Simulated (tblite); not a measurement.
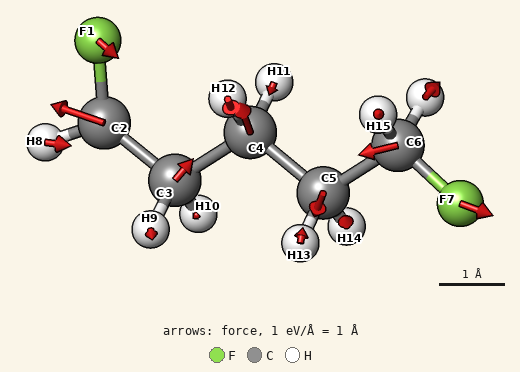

Starting geometry of C₅H₉F₂ (multiplicity 2) with the computed forces as red arrows. The picture is a ball-and-stick view, seen at a tilt.

The calculation used tblite 0.8.0, GFN2-xTB geometry optimisation, gas phase. 

> Is this structure relaxed? If not, where do the atoms go?

It isn't relaxed: the largest force vector, on a C atom, is 1.00 eV/Å. The final displacements have little in common with the starting forces (cosine between the two patterns 0.10). After 97 geometry steps the energy has fallen by 2.55 kcal/mol. An H atom moves most after the best rigid fit: 1.32 Å. Largest moves by element: H 1.32 Å, F 1.22 Å, C 0.06 Å. Among the contacts that change: C–H 1.112 → 1.092 Å, C–C 1.530 → 1.549 Å, C–F 1.358 → 1.374 Å, C–H 1.080 → 1.095 Å. Bond angles that change, for instance: F–C–C 123.2° → 117.3°, F–C–H 110.3° → 112.7°.

The GFN2-xTB geometry optimisation behind this (16 atoms in its input) took 0.5 s on one thread of Intel Xeon at 2.6 GHz, with a peak memory of 0.18 GiB. The host was shared with other jobs, which can slow a run.
